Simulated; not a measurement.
## K on Ag(100): change of the work function

How does one ordered layer of K (hollow site) change the work function of Ag(100), and what dipole does each adsorbate carry?

Main program and level: unnamed code; plane-wave DFT, PBE, built-in PAW.

### 1. Starting point

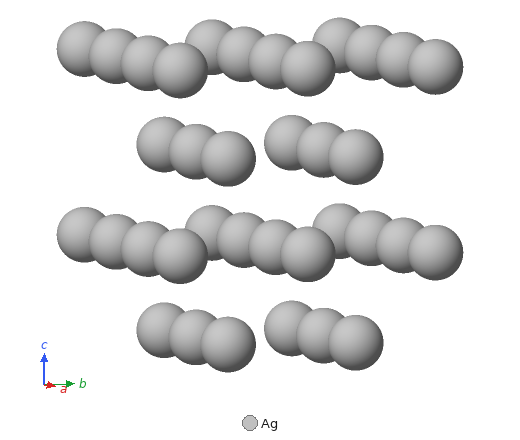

Start, viewed from the side, with the c axis up; silver light grey. 3×2×1 cells are drawn. Some periodic images of atoms are drawn too.

The cell holds 4 atoms: 4 Ag. Cell: a = 2.892 Å, b = 2.892 Å, c = 24.135 Å, α = 90.0°, β = 90.0°, γ = 90.0°. Vacuum lies along c.

### 2. The clean slab

The bare slab comes first, as the zero from which every change is counted. The two lowest layers are held at bulk places and the upper ones relax. The dipole correction removes the false field that a one-sided slab makes across the periodic vacuum, so each face gets a flat vacuum level of its own.

Input file input.yaml:

```yaml
crystal:
  lattice:
    - [2.8920667351, 0.0, 0.0]
    - [0.0, 2.8920667351, 0.0]
    - [0.0, 0.0, 24.135]
  atoms:
    - { symbol: Ag, position: [0.5, 0.5, 0.3729024239] }
    - { symbol: Ag, position: [0.0, 0.0, 0.4576341413] }
    - { symbol: Ag, position: [0.5, 0.5, 0.5423658587] }
    - { symbol: Ag, position: [0.0, 0.0, 0.6270975761] }
kpoints:
  mp_grid: { grid: [12, 12, 1] }
hamiltonian:
  xc: pbe
scf:
  occupations: { method: fermi_dirac, width: 0.1 }
  convergence: { dr2_threshold: 1.0e-08 }
efield:
  axis: 3
  dipole_correction: true
  ramp_position: 0.97
  ramp_width: 0.06
relax:
  f_tol: 0.02
  max_steps: 60
  constraints: [{ sites: [0, 1] }]
output:
  write_potential: true
  write_density: true
  volumetric_format: npy
```

Run with:

```console
dft run input.yaml --threads 4 --pin off --max-ram 6144MiB --backend cpu --events-out ev --progress --plain --runs-dir out
```

Numbers of over 12 decimals in the logs are rounded to 6 here.

Output:

```text
Engine: dft, x86_64-unknown-linux-gnu
Pseudopotentials: kind: paw
Pseudopotential: Ag, paw, valence charge 19, recommended cutoff 420 eV (normal), Ag.paw
Functional definition: PBE
  parameter kappa = 0.804
  parameter beta = 0.066725
  exchange = pbe_x(kappa = kappa, mu = beta*pi^2/3)
  correlation = pbe_c(beta = beta)
Crystal: 4 atoms, lattice volume = 201.866 Å³
Basis set: ecut = 420 eV, 3917 PW (Γ), exchange–correlation on 40×40×324 points (8 copies of the dense FFT grid, shifted against one another)
Bands: 46, of which v1, the nominal top of the filled ones, is band 38 counted from 1 (37 counted from 0)
Symmetry: 8 space group operations
k-points: 28 of 144
Non-local potential: Ag, projectors of the file, l = 0: 3, l = 1: 2, l = 2: 2, l = 3: 1
PAW form: soft (Blöchl's): semilocal exchange-correlation on the pseudo side does not see the compensation charge
PAW one-centre angular grid: Ag, 590 points (default); XC on 64 Gauss nodes
Initial density: superposition of atomic densities (neutral atoms: chi_scale 0, normalization atom), corrected by the library's trained network
Initial wavefunctions: pseudopotential atomic-orbital guess
Functional: x = pbe(κ = 0.804, μ = 0.219515), c = pbe(β = 0.066725)
SCF iter   1: F=—  HF=-30361.340084 eV  |F-HF|=—  |Δ(HF+E_count)|=         —  Δρ=9.03e-4  dr2=2.92e-3  ethr=1.77e-3  p=0.000 e·Å  D=3.97e-13 V/Å  ΔV_dip=-0.00 eV  dr2_dipole=4.44e-9  V_vac-E_F(+/−)=4.19/4.19 eV  ⟨swp⟩=7.9  Hψ=5507  notcnv=0  defer=6
efield: sawtooth ramp at fractional position 0.9700 (set: `efield.ramp_position`, or a place that a band, a saddle search or an elastic batch's reference lends), width 0.0600; the density the first Hamiltonian is built on has a dipole p = 0.000 e·Å; the dipole correction subtracts the counter field D = 3.97e-13 V/Å, which shifts the + side's vacuum level by -0.00 eV against the − side's; the planar-averaged density in the ramp window peaks in size at 4.8e-6 e/Å³
preconditioner: auto → LDOS  [metal: Δε(μ)=0.119 eV  Ē_g=9.007 eV  σ=0.100 eV  W_gap=0.28  n_scr=44 (ndim 8)  ℏωp=17.3 eV  f_vac=0.610  D(μ)=1.07/eV (n_scr^D=6)  β→1.0]
SCF iter   2: F=—  HF=-30361.345099 eV  |F-HF|=—  |Δ(HF+E_count)|=   5.02e-3  Δρ=8.96e-4  dr2=1.74e-3  ethr=3.84e-6  p=-0.000 e·Å  D=-7.64e-6 V/Å  ΔV_dip=0.00 eV  dr2_dipole=1.72e-9  V_vac-E_F(+/−)=4.23/4.23 eV  ⟨swp⟩=3.0  Hψ=3082  notcnv=0  defer=35
SCF iter   3: F=—  HF=-30361.344741 eV  |F-HF|=—  |Δ(HF+E_count)|=   3.58e-4  Δρ=3.66e-4  dr2=2.21e-4  ethr=2.29e-6  p=-0.000 e·Å  D=-3.20e-6 V/Å  ΔV_dip=0.00 eV  dr2_dipole=1.41e-9  V_vac-E_F(+/−)=4.23/4.23 eV  ⟨swp⟩=2.1  Hψ=2096  notcnv=0  defer=35
SCF iter   4: F=—  HF=-30361.344703 eV  |F-HF|=—  |Δ(HF+E_count)|=   3.79e-5  Δρ=5.37e-5  dr2=7.54e-6  ethr=2.91e-7  p=-0.000 e·Å  D=-1.94e-6 V/Å  ΔV_dip=0.00 eV  dr2_dipole=2.69e-10  V_vac-E_F(+/−)=4.23/4.23 eV  ⟨swp⟩=2.1  Hψ=1960  notcnv=0  defer=35
SCF iter   5: F=—  HF=-30361.344706 eV  |F-HF|=—  |Δ(HF+E_count)|=   2.68e-6  Δρ=2.23e-5  dr2=1.20e-6  ethr=9.92e-9  p=-0.000 e·Å  D=-8.38e-7 V/Å  ΔV_dip=0.00 eV  dr2_dipole=2.87e-11  V_vac-E_F(+/−)=4.23/4.23 eV  ⟨swp⟩=2.3  Hψ=2137  notcnv=0  defer=35
SCF iter   6: F=—  HF=-30361.344706 eV  |F-HF|=—  |Δ(HF+E_count)|=   1.67e-7  Δρ=7.89e-6  dr2=1.50e-7  ethr=1.58e-9  p=-0.000 e·Å  D=-3.00e-7 V/Å  ΔV_dip=0.00 eV  dr2_dipole=1.10e-12  V_vac-E_F(+/−)=4.23/4.23 eV  ⟨swp⟩=2.0  Hψ=1850  notcnv=0  defer=35
SCF iter   7: F=-30361.344706 eV  HF=-30361.344706 eV  |F-HF|=1.88e-8  |Δ(HF+E_count)|=   2.77e-8  Δρ=2.32e-6  dr2=9.51e-9  ethr=1.32e-11  p=-0.000 e·Å  D=-1.48e-7 V/Å  ΔV_dip=0.00 eV  dr2_dipole=4.74e-14  V_vac-E_F(+/−)=4.23/4.23 eV  ⟨swp⟩=7.3  Hψ=8723  notcnv=0
SCF 1 converged in 7 iterations: F = -30361.344706 eV  dr2 = 9.51e-9
  greatest PAW one-centre occupation: 1.000 electrons in one spin orbital (limit 2), on the Ag atom at site 1 (counted from 0), in its partial waves of l = 0
relax step   1: F+E_penalty+E_count = -30361.34470629 eV  Δ(F+E_penalty+E_count) = +0.000e0 eV  max|allowed force component| = 1.102e-1 eV/Å  Δτ_max = 0.0000 Å  (7 SCF iters, accepted)
Initial density: handed on by an earlier stage of this run
Initial wavefunctions: those handed on with the density
iter 1 solved again at ethr=3.44e-5 eV; its pass at ethr=3.10e-3 eV (dr2=2.61e-2 eV) is discarded
SCF iter   1: F=—  HF=-30361.358101 eV  |F-HF|=—  |Δ(HF+E_count)|=         —  Δρ=3.49e-3  dr2=2.40e-2  ethr=3.44e-5  p=0.000 e·Å  D=1.08e-7 V/Å  ΔV_dip=-0.00 eV  dr2_dipole=3.97e-5  V_vac-E_F(+/−)=4.24/4.24 eV  ⟨swp⟩=2.0  Hψ=5174  notcnv=0  defer=46
efield: sawtooth ramp at fractional position 0.9700 (set: `efield.ramp_position`, or a place that a band, a saddle search or an elastic batch's reference lends), width 0.0600; the density the first Hamiltonian is built on has a dipole p = 0.000 e·Å; the dipole correction subtracts the counter field D = 1.08e-7 V/Å, which shifts the + side's vacuum level by -0.00 eV against the − side's; the planar-averaged density in the ramp window peaks in size at 6.4e-7 e/Å³
preconditioner: auto → LDOS  [metal: Δε(μ)=0.119 eV  Ē_g=8.924 eV  σ=0.100 eV  W_gap=0.29  n_scr=44 (ndim 8)  ℏωp=17.3 eV  f_vac=0.604  D(μ)=1.17/eV (n_scr^D=6)  β→1.0]
SCF iter   2: F=—  HF=-30361.356349 eV  |F-HF|=—  |Δ(HF+E_count)|=   1.75e-3  Δρ=2.86e-3  dr2=3.09e-2  ethr=3.16e-5  p=0.002 e·Å  D=1.76e-3 V/Å  ΔV_dip=-0.04 eV  dr2_dipole=4.06e-3  V_vac-E_F(+/−)=4.19/4.23 eV  ⟨swp⟩=2.0  Hψ=2336  notcnv=0  defer=46
SCF iter   3: F=—  HF=-30361.350078 eV  |F-HF|=—  |Δ(HF+E_count)|=   6.27e-3  Δρ=5.21e-4  dr2=9.87e-4  ethr=3.16e-5  p=-0.000 e·Å  D=-2.51e-4 V/Å  ΔV_dip=0.01 eV  dr2_dipole=1.99e-4  V_vac-E_F(+/−)=4.24/4.24 eV  ⟨swp⟩=2.0  Hψ=1949  notcnv=0  defer=46
SCF iter   4: F=—  HF=-30361.350181 eV  |F-HF|=—  |Δ(HF+E_count)|=   1.02e-4  Δρ=6.32e-4  dr2=7.38e-4  ethr=1.30e-6  p=-0.000 e·Å  D=-2.97e-4 V/Å  ΔV_dip=0.01 eV  dr2_dipole=1.08e-7  V_vac-E_F(+/−)=4.24/4.24 eV  ⟨swp⟩=2.0  Hψ=2295  notcnv=0  defer=46
SCF iter   5: F=—  HF=-30361.349980 eV  |F-HF|=—  |Δ(HF+E_count)|=   2.01e-4  Δρ=3.60e-5  dr2=2.35e-6  ethr=9.71e-7  p=-0.001 e·Å  D=-5.46e-4 V/Å  ΔV_dip=0.01 eV  dr2_dipole=2.99e-7  V_vac-E_F(+/−)=4.25/4.24 eV  ⟨swp⟩=2.0  Hψ=2232  notcnv=0  defer=46
SCF iter   6: F=—  HF=-30361.350015 eV  |F-HF|=—  |Δ(HF+E_count)|=   3.53e-5  Δρ=1.30e-5  dr2=3.16e-7  ethr=3.10e-9  p=-0.001 e·Å  D=-5.70e-4 V/Å  ΔV_dip=0.01 eV  dr2_dipole=1.51e-8  V_vac-E_F(+/−)=4.25/4.24 eV  ⟨swp⟩=3.0  Hψ=2323  notcnv=0  defer=49
SCF iter   7: F=—  HF=-30361.350015 eV  |F-HF|=—  |Δ(HF+E_count)|=   3.22e-7  Δρ=3.73e-6  dr2=3.71e-8  ethr=4.15e-10  p=-0.001 e·Å  D=-5.79e-4 V/Å  ΔV_dip=0.01 eV  dr2_dipole=1.28e-9  V_vac-E_F(+/−)=4.25/4.24 eV  ⟨swp⟩=2.0  Hψ=1866  notcnv=0  defer=51
SCF iter   8: F=-30361.350015 eV  HF=-30361.350015 eV  |F-HF|=9.98e-9  |Δ(HF+E_count)|=   2.02e-8  Δρ=1.51e-6  dr2=4.03e-9  ethr=1.32e-11  p=-0.001 e·Å  D=-5.85e-4 V/Å  ΔV_dip=0.01 eV  dr2_dipole=9.77e-11  V_vac-E_F(+/−)=4.25/4.24 eV  ⟨swp⟩=9.0  Hψ=7973  notcnv=0
SCF 2 converged in 8 iterations: F = -30361.350015 eV  dr2 = 4.03e-9
relax step   2: F+E_penalty+E_count = -30361.35001537 eV  Δ(F+E_penalty+E_count) = -5.309e-3 eV  max|allowed force component| = 8.596e-2 eV/Å  Δτ_max = 0.1538 Å  (8 SCF iters, accepted)
SCF iter   1: F=—  HF=-30361.354391 eV  |F-HF|=—  |Δ(HF+E_count)|=         —  Δρ=1.45e-3  dr2=4.45e-3  ethr=5.34e-5  p=-0.001 e·Å  D=-5.85e-4 V/Å  ΔV_dip=0.01 eV  dr2_dipole=5.19e-5  V_vac-E_F(+/−)=4.25/4.23 eV  ⟨swp⟩=4.6  Hψ=3474  notcnv=0  defer=50
efield: sawtooth ramp at fractional position 0.9700 (set: `efield.ramp_position`, or a place that a band, a saddle search or an elastic batch's reference lends), width 0.0600; the density the first Hamiltonian is built on has a dipole p = -0.001 e·Å; the dipole correction subtracts the counter field D = -5.85e-4 V/Å, which shifts the + side's vacuum level by +0.01 eV against the − side's; the planar-averaged density in the ramp window peaks in size at 4.0e-7 e/Å³
preconditioner: auto → LDOS  [metal: Δε(μ)=0.130 eV  Ē_g=8.950 eV  σ=0.100 eV  W_gap=0.31  n_scr=44 (ndim 8)  ℏωp=17.3 eV  f_vac=0.606  D(μ)=1.11/eV (n_scr^D=6)  β→1.0]
SCF iter   2: F=—  HF=-30361.354270 eV  |F-HF|=—  |Δ(HF+E_count)|=   1.21e-4  Δρ=1.33e-3  dr2=5.72e-3  ethr=5.85e-6  p=-0.002 e·Å  D=-1.43e-3 V/Å  ΔV_dip=0.03 eV  dr2_dipole=3.82e-4  V_vac-E_F(+/−)=4.27/4.24 eV  ⟨swp⟩=2.3  Hψ=2617  notcnv=0  defer=50
SCF iter   3: F=—  HF=-30361.353010 eV  |F-HF|=—  |Δ(HF+E_count)|=   1.26e-3  Δρ=2.74e-4  dr2=1.68e-4  ethr=5.85e-6  p=-0.001 e·Å  D=-4.82e-4 V/Å  ΔV_dip=0.01 eV  dr2_dipole=1.17e-5  V_vac-E_F(+/−)=4.25/4.23 eV  ⟨swp⟩=2.0  Hψ=2030  notcnv=0  defer=50
SCF iter   4: F=—  HF=-30361.353012 eV  |F-HF|=—  |Δ(HF+E_count)|=   1.88e-6  Δρ=2.42e-4  dr2=1.03e-4  ethr=2.21e-7  p=-0.001 e·Å  D=-5.04e-4 V/Å  ΔV_dip=0.01 eV  dr2_dipole=3.86e-8  V_vac-E_F(+/−)=4.25/4.23 eV  ⟨swp⟩=2.6  Hψ=2285  notcnv=0  defer=50
SCF iter   5: F=—  HF=-30361.352987 eV  |F-HF|=—  |Δ(HF+E_count)|=   2.50e-5  Δρ=8.74e-5  dr2=1.41e-5  ethr=1.35e-7  p=-0.001 e·Å  D=-4.56e-4 V/Å  ΔV_dip=0.01 eV  dr2_dipole=8.83e-9  V_vac-E_F(+/−)=4.24/4.23 eV  ⟨swp⟩=2.0  Hψ=1676  notcnv=0  defer=50
SCF iter   6: F=—  HF=-30361.352987 eV  |F-HF|=—  |Δ(HF+E_count)|=   2.97e-7  Δρ=2.30e-5  dr2=1.02e-6  ethr=1.86e-8  p=-0.000 e·Å  D=-4.19e-4 V/Å  ΔV_dip=0.01 eV  dr2_dipole=2.19e-8  V_vac-E_F(+/−)=4.24/4.23 eV  ⟨swp⟩=2.0  Hψ=2110  notcnv=0  defer=50
SCF iter   7: F=—  HF=-30361.352989 eV  |F-HF|=—  |Δ(HF+E_count)|=   2.40e-6  Δρ=4.56e-6  dr2=5.35e-8  ethr=1.34e-9  p=-0.000 e·Å  D=-4.08e-4 V/Å  ΔV_dip=0.01 eV  dr2_dipole=6.92e-9  V_vac-E_F(+/−)=4.24/4.23 eV  ⟨swp⟩=2.0  Hψ=2053  notcnv=0  defer=50
SCF iter   8: F=-30361.352989 eV  HF=-30361.352989 eV  |F-HF|=3.71e-10  |Δ(HF+E_count)|=   3.54e-9  Δρ=1.26e-6  dr2=3.97e-9  ethr=1.32e-11  p=-0.000 e·Å  D=-4.02e-4 V/Å  ΔV_dip=0.01 eV  dr2_dipole=2.72e-10  V_vac-E_F(+/−)=4.24/4.23 eV  ⟨swp⟩=9.1  Hψ=8163  notcnv=0
SCF 3 converged in 8 iterations: F = -30361.352989 eV  dr2 = 3.97e-9
relax step   3: F+E_penalty+E_count = -30361.35298904 eV  Δ(F+E_penalty+E_count) = -2.974e-3 eV  max|allowed force component| = 6.064e-3 eV/Å  Δτ_max = 0.0609 Å  (8 SCF iters, accepted)
NSCF: frozen V_eff on 28 k-points
the band table was solved once a step of the walk had ended and its energy, with any forces and stress, was formed, with the checks that follow a solve (6830 applications of the Hamiltonian). They found nothing against the state; the energy, forces and stress were not computed again (output.eigenvalues in the input reference)
WARN: The output density's exchange-correlation potential varies sharply where the density is thin. Do not read a vacuum level from v_tot or v_xc, or from such a field of the output density. On a cell that repeats whose density bears no net charge and no dipole along the vacuum's axis use v_es (v_loc + v_h of the components); under efield.dipole_correction with no amplitude use v_es + v_field, which holds any externa [...]
SCF converged after 8 iterations
Free energy (F): -30361.352989 eV
Harris-Foulkes:  -30361.352989 eV  (|F-HF|=3.71e-10)
Internal energy: -30361.314367 eV  (E = F + TS)
E sigma→0 (E₀):  -30361.333678 eV
Entropy (-TS):   -0.038622 eV (-9.655 meV/atom)
Fermi energy:    3.092469 eV
Dipole field:    D = -0.000380 V/Å  (p = -0.000424 e·Å, saw-weighted, corrected)
Work function:   Φ+ = 4.2431 eV   Φ− = 4.2339 eV
Levels:          The Fermi level and band energies are counted from a zero that moves with the ramp; work functions are not
--- Per-component energies (eV) ---
  E_band       = -2008.033154
  E_kinetic    = 2108.706538
  E_local      = -119496.474579  (includes V_loc(G=0)·N_el)
  E_nonlocal   = 321.284071
  E_hartree    = 58822.081479
  E_xc         = -737.592717
  E_vxc        = -936.881143  (∫ρ·V_xc dr)
  E_paw        = -15609.609590  (= ΣΔE_a)
  E_vpaw       = -1648.829283  (= ΣTr[D̂ρ^β])
  E_aug_tail   = 0.001303  (compensation charges beyond the density's cutoff)
  E_efield     = 0.000000  (sawtooth field / dipole correction)
  E_vefield    = 0.001127  (∫n·V_field dr)
  E_ewald      = 44230.289129
  E_smearing   = -0.038622  (= −TS)
  E_closure    = -0.000000  (closes the sum)
  Σ components = -30361.352989   (vs F -30361.352989, Δ=0.00e0)
--- Forces (eV/Å), atoms counted from 1 ---
  atom   1  Ag    -0.00000000     0.00000000    -0.09067588
  atom   2  Ag    -0.00000000     0.00000000     0.08068782
  atom   3  Ag     0.00000000     0.00000000     0.00606432
  atom   4  Ag     0.00000000     0.00000000     0.00391748
  max |Σ_I F_I| component: 6.25e-6 eV/Å
--- Band table (eV; the first three rows and the last of 28) ---
  k-point 0: bands = [... 34 lower, 0.0459, 0.1262, 0.1943, 0.1943, 0.4083, 2.8425, 4.3409, 7.1872, ... 4 higher]
  k-point 1: bands = [... 34 lower, -0.0926, -0.0274, 0.0815, 0.2166, 0.7221, 3.0451, 4.6143, 7.3181, ... 4 higher]
  k-point 2: bands = [... 34 lower, -0.1400, -0.1245, 0.0515, 0.2137, 1.2303, 3.5782, 5.3249, 7.6855, ... 4 higher]
  k-point 27: bands = [... 34 lower, 0.5700, 0.5876, 5.5749, 5.5749, 7.4400, 7.4400, 9.8432, 9.8432, ... 4 higher]
--- Relaxed structure (3 steps of the walk, 3 accepted, 0 SCFs on fresh bases) ---
  F+E_penalty+E_count = -30361.35298904 eV   max|allowed force component| = 6.064e-3 eV/Å
  atoms:
    - { symbol: Ag, position: [0.5, 0.5, 0.3729024239] }
    - { symbol: Ag, position: [0.0, 0.0, 0.4576341413] }
    - { symbol: Ag, position: [0.5, 0.5, 0.544976] }
    - { symbol: Ag, position: [0, 0.0, 0.630949] }
```

The job ended after 8.8 s (4 threads of AMD EPYC 9R14 (Zen 4), shared host; peak memory 0.64 GiB).

Step by step:

```csv
step,energy less that of the first step (eV),largest force component (eV/Å)
1,0.0000,0.1102
2,-0.0053,0.0860
3,-0.0083,0.0061
```

The run keeps the 8 symmetry operations that it works with, so distortions that break them were not tested.

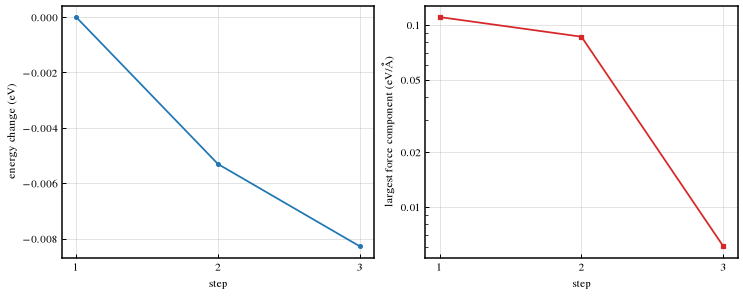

Energy and largest force along the relaxation.

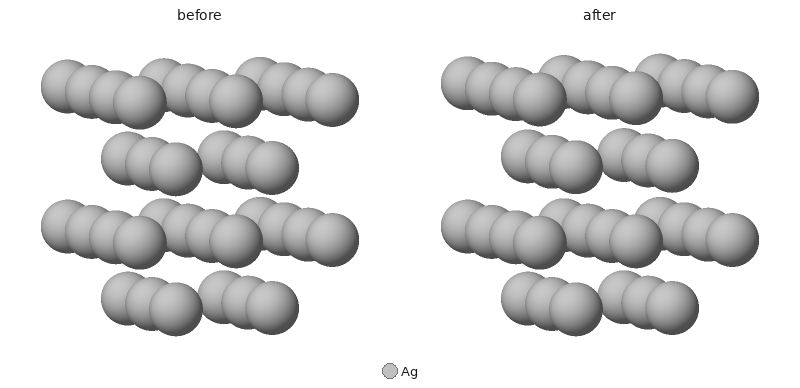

Before and after, at one scale.

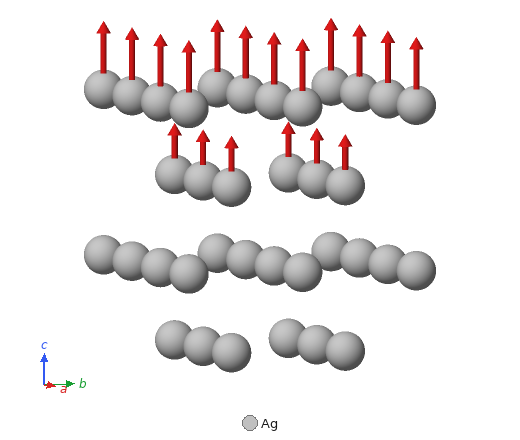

Displacements in the relaxation, exaggerated; the longest in the cell stands for 0.09 Å. 3×2×1 cells are drawn. Some periodic images of atoms are drawn too.

The atoms that moved most (Å):

| atom | dx | dy | dz | length |
| --- | --- | --- | --- | --- |
| Ag4 | 0.000 | 0.000 | 0.093 | 0.093 |
| Ag3 | 0.000 | 0.000 | 0.063 | 0.063 |

This step gave:

* energy at zero smearing: -30361.3337 eV
* work function, upper face: 4.243 eV
* dipole along the normal: -4.24e-4 e·Å

Running mean over 2.045 Å of the planar mean; the ramp of the sawtooth is left out. Table of electron's electrostatic potential energy less the Fermi level by z:

| z (Å) | electron's electrostatic potential energy less the Fermi level (eV) |
| --- | --- |
| 4 | 4.23 |
| 6 | 4.18 |
| 8 | -1.25 |
| 10 | -5.98 |
| 12 | -5.59 |
| 14 | -5.79 |
| 16 | -2.77 |
| 18 | 4.16 |
| 20 | 4.24 |

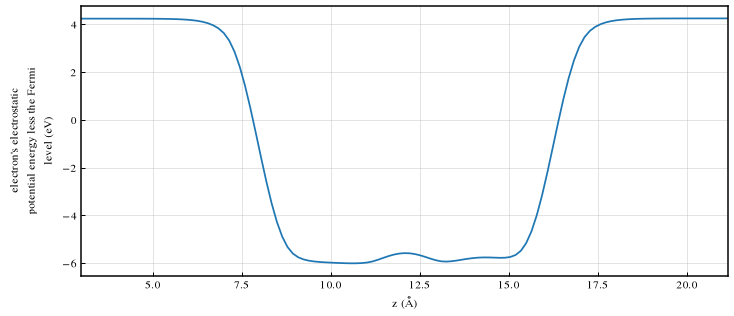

Electron's electrostatic potential energy less the Fermi level, plotted against z.

The relaxation took 3 steps and lowered the energy by 0.0083 eV; the largest force on the free atoms ends at 0.0061 eV/Å.

The work function of the upper face is 4.24 eV.

(Continued in part 2 of 2.)

[Logs are printed without paths, hosts, clocks, repeated set-up lines and the standing remarks that a program may print on its own settings, such as how far it seeks lower states.]

[Hosts, paths, dates, database ids (printed as entryN), source tags and the programs' standing remarks are cut or masked in the printed files.]

[Maps of the electrostatic potential energy from the program leave out the sawtooth potential of an applied field or a dipole correction, so their vacuum need not be flat; planar profiles and work functions include it.]
